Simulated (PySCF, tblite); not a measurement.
# C₅H₁₅AsB₂: geometry, infrared bands and NMR shifts

Wanted: the infrared bands and NMR shifts of C₅H₁₅AsB₂ (`C=C[BH2-][AsH2+]CB(C)C`), by calculation.

Computed with tblite 0.8.0 and PySCF 2.14.0, with density-fitted response routines of our own, on a single molecule in the gas phase. Atoms are numbered from 0 throughout.

## (1) Starting geometry

23 atoms, charge 0, multiplicity 1; geometry from: force field or distance geometry start.

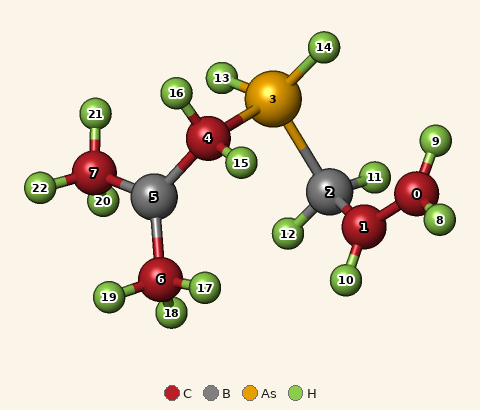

As it starts; carbon red, boron grey, arsenic amber, hydrogen green, atoms numbered.

## (2) Optimising the geometry with GFN2-xTB

What the job is given:

```
{"job": {"kind": "relax", "xc": "GFN2-xTB", "basis": "xTB"}, "charge": 0, "multiplicity": 1}
C      3.240900    -0.549100     0.610400
C      2.169900    -0.953600    -0.101400
B      1.537700    -0.068000    -1.219600
As     0.714600     1.657400    -0.431200
C     -0.480200     0.855100     0.945600
B     -1.626300    -0.022200     0.248600
C     -1.651700    -1.597900     0.443100
C     -2.734400     0.676400    -0.638000
H      3.659900    -1.190000     1.379500
H      3.681300     0.423500     0.436300
H      1.747600    -1.939300     0.104200
H      2.354000     0.226000    -2.025100
H      0.662600    -0.678800    -1.760200
H     -0.249100     2.303600    -1.463100
H      1.796400     2.386100     0.438900
H      0.123400     0.234500     1.640200
H     -0.950300     1.673500     1.529500
H     -0.812900    -1.937800     1.090500
H     -1.565900    -2.092100    -0.536700
H     -2.605700    -1.893900     0.927600
H     -2.678200     0.292200    -1.676100
H     -2.602300     1.774900    -0.650600
H     -3.736000     0.446300    -0.213100
```

Started as:

```bash
> OMP_NUM_THREADS=1 python probes_run.py task.json out
```

This one command runs all jobs of the session in turn.

The program printed:

```text
step      E/eV     max force
  0    -628.02069    2.221
  1    -628.22235    1.724
  2    -628.50164    1.195
  3    -628.66275    1.060
  4    -628.77491    0.911
  5    -628.86634    0.686
  6    -628.91861    0.633
  7    -628.94398    0.465
  8    -628.96511    0.397
  9    -628.98084    0.326
 10    -628.99488    0.285
 11    -629.00461    0.263
 12    -629.01098    0.212
 13    -629.01553    0.140
 14    -629.01946    0.135
 15    -629.02269    0.193
 16    -629.02537    0.179
 17    -629.02730    0.122
 18    -629.02865    0.085
 19    -629.02984    0.106
 20    -629.03111    0.122
 21    -629.03233    0.083
 22    -629.03316    0.062
 23    -629.03365    0.054
 24    -629.03410    0.079
 25    -629.03473    0.088
 26    -629.03549    0.079
 27    -629.03623    0.096
 28    -629.03698    0.096
 29    -629.03790    0.086
 30    -629.03909    0.097
 31    -629.04034    0.081
 32    -629.04138    0.070
 33    -629.04226    0.075
 34    -629.04326    0.090
 35    -629.04437    0.096
 36    -629.04517    0.067
 37    -629.04561    0.047
 38    -629.04594    0.057
 39    -629.04636    0.070
 40    -629.04689    0.068
 41    -629.04738    0.050
 42    -629.04779    0.045
 43    -629.04819    0.055
 44    -629.04864    0.059
 45    -629.04906    0.041
 46    -629.04939    0.037
 47    -629.04968    0.043
 48    -629.05008    0.063
 49    -629.05070    0.079
 50    -629.05148    0.068
 51    -629.05224    0.074
 52    -629.05293    0.061
 53    -629.05367    0.070
 54    -629.05453    0.071
 55    -629.05544    0.063
 56    -629.05631    0.071
 57    -629.05726    0.080
 58    -629.05811    0.127
 59    -629.05956    0.111
 60    -629.06107    0.073
 61    -629.06231    0.066
 62    -629.06306    0.068
 63    -629.06495    0.100
 64    -629.06756    0.126
 65    -629.07115    0.170
 66    -629.07515    0.198
 67    -629.07649    0.272
 68    -629.07142    0.532
 69    -629.08443    0.142
 70    -629.08695    0.127
 71    -629.09018    0.345
 72    -629.09466    0.137
 73    -629.09665    0.129
 74    -629.10223    0.195
 75    -629.10501    0.094
 76    -629.10746    0.087
 77    -629.10955    0.080
 78    -629.11061    0.097
 79    -629.11177    0.090
 80    -629.11309    0.107
 81    -629.11495    0.136
 82    -629.11663    0.124
 83    -629.11820    0.136
 84    -629.11988    0.112
 85    -629.12185    0.094
 86    -629.12336    0.083
 87    -629.12161    0.267
 88    -629.12496    0.064
 89    -629.12543    0.053
 90    -629.12645    0.050
 91    -629.12680    0.068
 92    -629.12751    0.087
 93    -629.12794    0.073
 94    -629.12848    0.047
 95    -629.12889    0.044
 96    -629.12920    0.045
 97    -629.12946    0.037
 98    -629.12970    0.031
 99    -629.12992    0.028
100    -629.13010    0.028
101    -629.13028    0.031
102    -629.13051    0.036
103    -629.13082    0.045
104    -629.13119    0.058
105    -629.13156    0.049
106    -629.13188    0.038
107    -629.13212    0.031
108    -629.13232    0.027
109    -629.13250    0.031
110    -629.13272    0.032
111    -629.13302    0.035
112    -629.13340    0.037
113    -629.13384    0.035
114    -629.13426    0.037
115    -629.13463    0.035
116    -629.13494    0.038
117    -629.13523    0.038
118    -629.13556    0.039
119    -629.13593    0.043
120    -629.13633    0.041
121    -629.13676    0.046
122    -629.13720    0.055
123    -629.13759    0.040
124    -629.13788    0.042
125    -629.13806    0.043
126    -629.13821    0.032
127    -629.13837    0.030
128    -629.13858    0.036
129    -629.13876    0.028
130    -629.13890    0.020
131    -629.13900    0.022
132    -629.13909    0.022
133    -629.13918    0.023
134    -629.13927    0.019
135    -629.13936    0.020
136    -629.13947    0.025
137    -629.13961    0.031
138    -629.13981    0.038
139    -629.14006    0.040
140    -629.14033    0.040
141    -629.14059    0.034
142    -629.14079    0.032
143    -629.14100    0.036
144    -629.14123    0.044
145    -629.14153    0.048
146    -629.14184    0.041
147    -629.14214    0.044
148    -629.14251    0.045
149    -629.14299    0.056
150    -629.14354    0.073
151    -629.14416    0.082
152    -629.14427    0.121
153    -629.14545    0.073
154    -629.14620    0.055
155    -629.14772    0.072
156    -629.14813    0.053
157    -629.14874    0.044
158    -629.14954    0.055
159    -629.14976    0.039
160    -629.15000    0.034
161    -629.15026    0.048
162    -629.15047    0.043
163    -629.15075    0.031
164    -629.15102    0.030
165    -629.15117    0.032
166    -629.15147    0.042
167    -629.15186    0.044
168    -629.15243    0.039
169    -629.15292    0.063
170    -629.15263    0.116
171    -629.15347    0.039
172    -629.15370    0.041
173    -629.15487    0.054
174    -629.15530    0.065
175    -629.15589    0.053
176    -629.15622    0.046
177    -629.15670    0.046
178    -629.15716    0.056
179    -629.15755    0.056
180    -629.15780    0.066
181    -629.15811    0.035
182    -629.15848    0.044
183    -629.15885    0.046
184    -629.15933    0.054
185    -629.15977    0.043
186    -629.16020    0.035
187    -629.16057    0.031
188    -629.16082    0.052
189    -629.16103    0.041
190    -629.16119    0.025
191    -629.16137    0.026
192    -629.16149    0.024
193    -629.16165    0.032
194    -629.16176    0.021
195    -629.16186    0.023
196    -629.16196    0.023
197    -629.16208    0.025
198    -629.16220    0.026
199    -629.16235    0.024
200    -629.16251    0.027
201    -629.16270    0.034
202    -629.16293    0.040
203    -629.16317    0.033
204    -629.16339    0.029
205    -629.16358    0.028
206    -629.16377    0.033
207    -629.16397    0.033
208    -629.16415    0.046
209    -629.16429    0.030
210    -629.16439    0.023
211    -629.16448    0.021
212    -629.16458    0.028
213    -629.16469    0.027
214    -629.16481    0.025
215    -629.16494    0.028
216    -629.16509    0.029
217    -629.16523    0.027
218    -629.16532    0.028
219    -629.16540    0.019
220    -629.16546    0.017
221    -629.16551    0.016
222    -629.16556    0.017
223    -629.16561    0.015
224    -629.16567    0.020
225    -629.16573    0.019
226    -629.16579    0.018
227    -629.16582    0.015
228    -629.16584    0.011
229    -629.16585    0.009
```

Hardware: 1 thread of Arm Neoverse N1, shared host.

Relaxation path: (not every step is listed)

```
step  energy from step 0 (eV)  largest force (eV/Å)
   0                   0.0000                2.2213
   1                  -0.2017                1.7241
   2                  -0.4810                1.1953
   3                  -0.6421                1.0603
   4                  -0.7542                0.9108
   5                  -0.8457                0.6864
   6                  -0.8979                0.6327
   7                  -0.9233                0.4654
   8                  -0.9444                0.3969
  29                  -1.0172                0.0865
  50                  -1.0308                0.0676
  71                  -1.0695                0.3454
  92                  -1.1068                0.0874
 113                  -1.1132                0.0351
 134                  -1.1186                0.0187
 155                  -1.1270                0.0722
 176                  -1.1355                0.0463
 197                  -1.1414                0.0252
 218                  -1.1446                0.0280
 224                  -1.1450                0.0197
 225                  -1.1450                0.0192
 226                  -1.1451                0.0182
 227                  -1.1451                0.0148
 228                  -1.1452                0.0106
 229                  -1.1452                0.0093
```

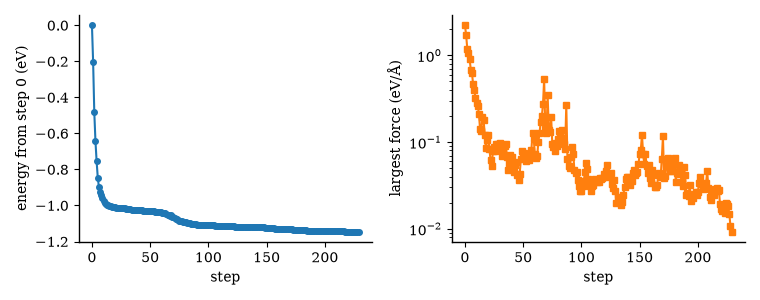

Energy and largest force along the relaxation.

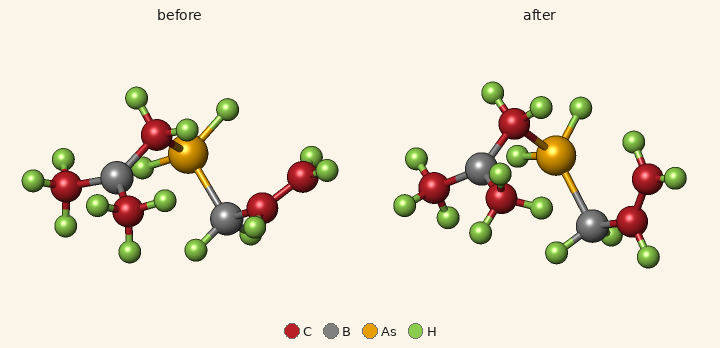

Before and after, at one scale.

Distances of close pairs at the start and the end, largest changes first:

| bond | before (Å) | after (Å) | change (Å) |
| --- | --- | --- | --- |
| As3–H14 | 1.568 | 1.502 | -0.066 |
| As3–H13 | 1.553 | 1.487 | -0.065 |
| C4–B5 | 1.603 | 1.569 | -0.034 |
| C1–B2 | 1.560 | 1.591 | +0.031 |
| B2–As3 | 2.068 | 2.097 | +0.030 |
| C7–H22 | 1.112 | 1.088 | -0.025 |
| C0–C1 | 1.348 | 1.324 | -0.024 |
| C6–H19 | 1.110 | 1.090 | -0.020 |

The end geometry stands in the next job.

## (3) Infrared spectrum with GFN2-xTB

What the job is given:

```
{"job": {"kind": "ir", "xc": "GFN2-xTB", "basis": "xTB"}, "charge": 0, "multiplicity": 1}
C      2.627274    -0.921527     0.796335
C      2.339694    -1.148743    -0.476376
B      1.601574    -0.153854    -1.475060
As     0.763715     1.416369    -0.365365
C     -0.615931     1.123531     1.028710
B     -1.603540     0.090574     0.381391
C     -1.406493    -1.438618     0.687708
C     -2.639061     0.594570    -0.691707
H      3.145674    -1.628567     1.428508
H      2.363526     0.026024     1.269162
H      2.649957    -2.108376    -0.881617
H      2.324291     0.374388    -2.264127
H      0.616885    -0.604745    -1.989705
H      0.032504     2.392299    -1.216948
H      1.541425     2.500052     0.325342
H     -0.088474     0.745459     1.909749
H     -1.044942     2.099548     1.266234
H     -0.355733    -1.702191     0.544696
H     -2.008398    -2.100378     0.070094
H     -1.631296    -1.667903     1.729438
H     -2.141911     0.511134    -1.664295
H     -2.934248     1.636988    -0.574870
H     -3.541243    -0.009050    -0.758116
```

The program printed:

```text
mode    cm-1     km/mol
  1      40.4      0.57
  2      57.4      0.15
  3      61.8      0.10
  4      83.4      0.54
  5      99.0      0.39
  6     105.4      1.88
  7     110.8      1.43
  8     154.7      4.48
  9     174.5      5.51
 10     281.1      9.42
 11     293.0      1.37
 12     313.1      0.09
 13     320.1      1.41
 14     368.4      1.01
 15     450.3      2.90
 16     508.1     21.42
 17     560.6     48.84
 18     641.4     90.42
 19     670.4      6.33
 20     698.2      1.50
 21     727.8      2.83
 22     757.8     32.76
 23     802.9     55.46
 24     827.3      6.10
 25     873.2    133.90
 26     877.1     22.17
 27     877.5      3.85
 28     885.2     11.60
 29     919.0     33.11
 30     962.6    201.67
 31     974.8     17.80
 32     982.0    112.52
 33    1036.9     16.48
 34    1056.1     39.03
 35    1072.9     74.84
 36    1171.8    109.69
 37    1177.7    145.18
 38    1189.2    129.34
 39    1274.9      1.16
 40    1373.9     47.60
 41    1382.0     22.07
 42    1412.1      1.85
 43    1426.8      3.45
 44    1468.7      2.70
 45    1478.0      1.76
 46    1485.0      0.23
 47    1493.5      0.90
 48    1675.5      2.36
 49    1899.8    588.38
 50    2013.4    459.68
 51    2354.5    163.71
 52    2409.9    173.49
 53    2919.2    116.39
 54    2923.2     44.88
 55    2939.5     18.16
 56    2941.3     20.50
 57    2974.7     15.88
 58    3003.2     56.80
 59    3005.5     25.63
 60    3005.9     54.13
 61    3034.8     13.72
 62    3041.8     47.42
 63    3058.2     88.92
```

Hardware: 1 thread of Arm Neoverse N1, shared host.

The strongest bands and the atoms that carry them (share of the mass-weighted mode):

```
cm⁻¹  km/mol                                  atoms
 873   133.9  B5 22 %, H19 15 %, H20 14 %, H21 13 %
 963   201.7           H12 21 %, H16 14 %, H11 10 %
1178   145.2            H12 27 %, H11 27 %, B5 24 %
1189   129.3                                B5 62 %
1900   588.4                               H14 98 %
2013   459.7                               H13 99 %
2354   163.7                               H12 89 %
2410   173.5                               H11 90 %
```

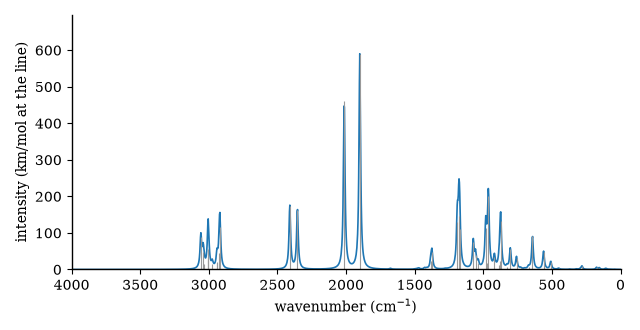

The infrared spectrum from these modes, unscaled. Lines are broadened to a width of 14 cm⁻¹ (Lorentzian).

## (4) Shielding tensors: PBE0/pcSseg-1

Same as in step 3 but for these lines:

```diff
@@ -1,2 +1,2 @@
-{"job": {"kind": "ir", "xc": "GFN2-xTB", "basis": "xTB"}, "charge": 0, "multiplicity": 1}
+{"job": {"kind": "nmr", "xc": "PBE0", "basis": "pcSseg-1"}, "charge": 0, "multiplicity": 1}
 C      2.627274    -0.921527     0.796335
```

Method: GIAO PBE0/pcSseg-1 NMR shielding, non-relativistic, gas phase.

The program printed:

```text
coarse grid: 80672 points
cycle   1  E = -2484.1056907702  dE = -2.501e-01  |g| = 9.599e-01  |ddm| = 4.206e+00
cycle   2  E = -2484.0634871854  dE =  4.220e-02  |g| = 9.581e-01  |ddm| = 1.534e+00
cycle   3  E = -2484.2346859064  dE = -1.712e-01  |g| = 1.438e-01  |ddm| = 9.995e-01
cycle   4  E = -2484.2383758744  dE = -3.690e-03  |g| = 8.104e-02  |ddm| = 1.740e-01
cycle   5  E = -2484.2399944896  dE = -1.619e-03  |g| = 1.024e-02  |ddm| = 6.430e-02
cycle   6  E = -2484.2400234058  dE = -2.892e-05  |g| = 3.683e-03  |ddm| = 1.618e-02
cycle   7  E = -2484.2400271661  dE = -3.760e-06  |g| = 1.018e-03  |ddm| = 4.264e-03
final grid: 172112 points
cycle   8  E = -2484.2400257684  dE = -7.984e-08  |g| = 1.297e-03  |ddm| = 4.259e-03
cycle   9  E = -2484.2400254418  dE =  3.266e-07  |g| = 1.702e-03  |ddm| = 2.597e-03
cycle  10  E = -2484.2400262090  dE = -7.672e-07  |g| = 1.057e-04  |ddm| = 1.515e-03
cycle  11  E = -2484.2400262122  dE = -3.254e-09  |g| = 2.474e-05  |ddm| = 1.404e-04
cycle  12  E = -2484.2400262123  dE = -1.291e-10  |g| = 9.972e-06  |ddm| = 2.523e-05
converged SCF energy = -2484.2400262123

GIAO shielding tensors (ppm)
atom      isotropic    diamagn.    paramagn.     s11        s22        s33       span
  0 C       61.528     257.508    -195.981    -47.733     87.765    144.551    192.284
  1 C       28.973     257.829    -228.856   -100.342     10.422    176.839    277.180
  2 B      123.861     188.105     -64.244     98.573    129.926    143.084     44.511
  3 As    1557.266    2880.856   -1323.590   1450.111   1481.114   1740.573    290.462
  4 C      164.861     256.526     -91.665    141.898    172.686    180.000     38.101
  5 B       14.109     189.532    -175.423    -51.408    -29.124    122.859    174.267
  6 C      170.513     254.443     -83.930    149.287    177.032    185.219     35.932
  7 C      169.970     253.771     -83.801    151.566    169.912    188.433     36.867
  8 H       26.270      29.518      -3.248     23.368     25.167     30.276      6.908
  9 H       26.687      35.161      -8.474     23.215     25.295     31.550      8.335
 10 H       24.732      29.807      -5.075     22.676     25.162     26.358      3.682
 11 H       28.853      29.336      -0.483     24.792     27.802     33.965      9.173
 12 H       29.180      31.157      -1.976     25.609     28.106     33.826      8.218
 13 H       27.780      32.373      -4.593     20.461     23.427     39.452     18.991
 14 H       26.877      30.903      -4.026     20.158     21.391     39.083     18.926
 15 H       29.525      34.377      -4.852     26.005     27.153     35.416      9.411
 16 H       29.591      32.550      -2.958     25.333     26.230     37.211     11.879
 17 H       30.145      34.307      -4.161     24.823     29.371     36.241     11.418
 18 H       30.655      31.912      -1.257     27.112     28.927     35.927      8.816
 19 H       31.008      30.786       0.222     26.524     29.285     37.216     10.692
 20 H       30.850      32.163      -1.313     26.986     30.969     34.596      7.610
 21 H       30.784      31.036      -0.252     26.145     30.584     35.622      9.477
 22 H       30.334      29.830       0.504     25.914     28.837     36.251     10.337
```

Run time: 1.7 min. Hardware: 1 thread of Arm Neoverse N1, shared host; peak memory 1.1 GiB.

The references, computed at this level on geometries of the same kind, shield at (ppm): ¹H TMS 31.72, ¹³C TMS 186.9, ¹¹B BF3·OEt2 100.1, ⁷⁵As AsH3 1989. Their shielding less the atom's gives the shift. The references are single molecules in the gas phase. Shifts against hydride references such as AlH4− lie on their own scale. Atoms listed in one row are averaged.

```
                       atoms                                environment  σ (ppm)  δ (ppm)
                          C1                                  alkene CH     29.0    158.0
                          C0                       terminal =CH2 carbon     61.5    125.4
                          C4                 sp3 CH2 bonded to As and B    164.9     22.1
                      C6, C7                  methyl carbon bonded to B    170.2     16.7
                         H10                   hydrogen on an alkene CH    24.73     6.98
                          H8         hydrogen on a terminal =CH2 carbon    26.27     5.45
                          H9         hydrogen on a terminal =CH2 carbon    26.69     5.03
                    H13, H14      hydrogen on an arsenic bonded to C, B    27.33     4.39
                    H11, H12        hydrogen on a boron bonded to C, As    29.02     2.70
                    H15, H16  hydrogen on an sp3 CH2 bonded to As and B    29.56     2.16
H17, H18, H19, H20, H21, H22    hydrogen on a methyl carbon bonded to B    30.63     1.09
                          B5                        boron bonded to 3 C     14.1     86.0
                          B2                 boron bonded to C, As, 2 H    123.9    -23.8
                         As3                arsenic bonded to C, B, 2 H     1557      431
```

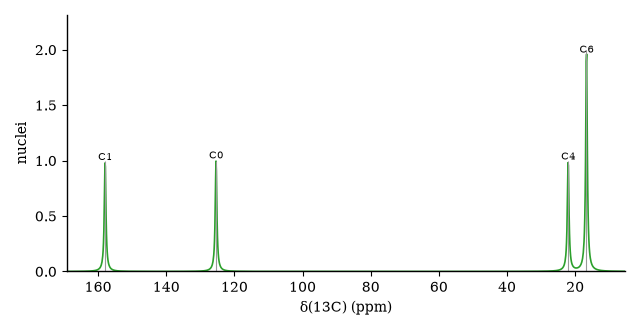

¹³C lines at the computed shifts, without couplings. Lines are broadened to a width of 0.57 ppm (Lorentzian).

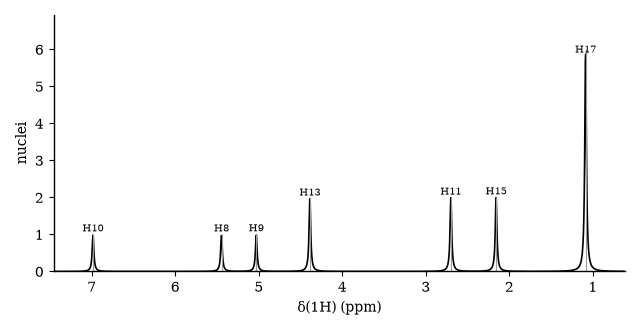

¹H lines at the computed shifts, without couplings. Lines are broadened to a width of 0.02 ppm (Lorentzian).

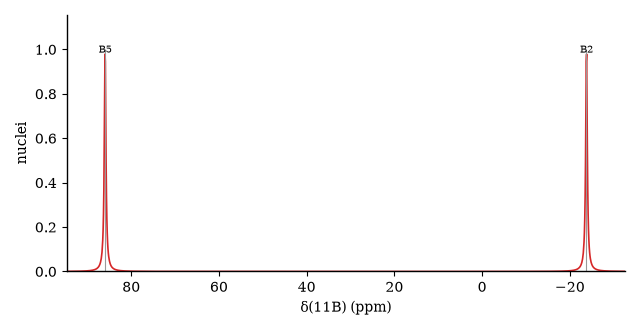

¹¹B lines at the computed shifts, without couplings. Lines are broadened to a width of 0.44 ppm (Lorentzian).

The run also stored atomic charges by several schemes (e):

| atoms | Mulliken | IAO | Hirshfeld | ESP fit |
| --- | --- | --- | --- | --- |
| C0 | -0.23 | -0.34 | -0.13 | -0.58 |
| C1 | -0.34 | -0.21 | -0.10 | -0.02 |
| B2 | 0.08 | -0.42 | -0.07 | -0.17 |
| As3 | -0.06 | 0.71 | 0.39 | 0.37 |
| C4 | -0.51 | -0.56 | -0.17 | -0.64 |
| B5 | 0.42 | 0.33 | 0.20 | 0.76 |
| C6, C7 | -0.50 | -0.58 | -0.20 | -0.72 |

ESP fit charges:

C0 -0.58; C1 -0.02; B2 -0.17; As3 0.37; C4 -0.64; B5 0.76; C6 -0.71; C7 -0.73; H8 0.19; H9 0.20; H10 0.12; H11 -0.06; H12 -0.07; H13 0.01; H14 0.02; H15 0.18; H16 0.17; H17 0.17; H18 0.15; H19 0.15; H20 0.18; H21 0.15; H22 0.16

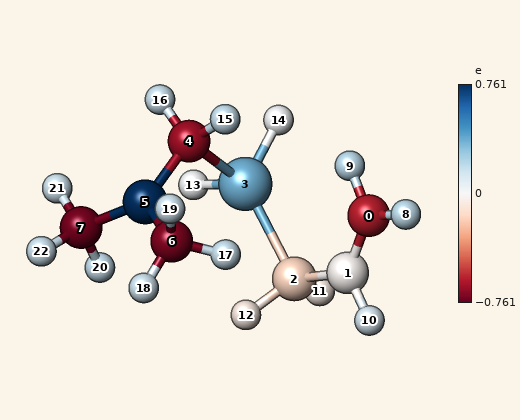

ESP fit charges, as colours on the atoms.

Mayer bond orders: C0–C1 1.96, C1–B2 0.94, B2–As3 0.63, As3–C4 1.01, C4–B5 0.92, B5–C6 1.09, B5–C7 1.09.

## (5) Summary of results

| quantity | value |
| --- | --- |
| strongest single infrared mode (GFN2-xTB) | 1900 cm⁻¹, 588 km/mol |
| zero-point energy (GFN2-xTB) | 113.2 kcal/mol |
| ¹³C shifts against TMS (PBE0/pcSseg-1, means over atoms taken as alike) | 158.0, 125.4, 22.1, 16.7 ppm |
| ¹H shifts against TMS (PBE0/pcSseg-1, means over atoms taken as alike) | 6.98, 5.45, 5.03, 4.39, 2.70, 2.16, 1.09 ppm |
| ¹¹B shifts against BF3·OEt2 (PBE0/pcSseg-1) | 86.0, -23.8 ppm |
| ⁷⁵As shifts against AsH3 (PBE0/pcSseg-1) | 431 ppm |

**Reading.** Over 229 steps the energy fell by 1.145 eV; of the close pairs, As3–H14 changed most, 1.568 to 1.502 Å. No mode is imaginary among the 63: a minimum at this level. The strongest single mode, at 1900 cm⁻¹, moves mainly H14. GFN2-xTB is a fitted tight-binding method: band positions and strengths are rough. Its intensities can rank the bands wrongly. The most deshielded carbon is C1 (alkene CH), at 158.0 ppm: as expected for a trigonal carbon in a double bond. The most deshielded hydrogen is H10 (hydrogen on an alkene CH), at 6.98 ppm: attached to an sp2 carbon and in the plane of the double bond. Spin-orbit coupling is left out, which matters for shieldings and couplings at and beside the heavy atoms.
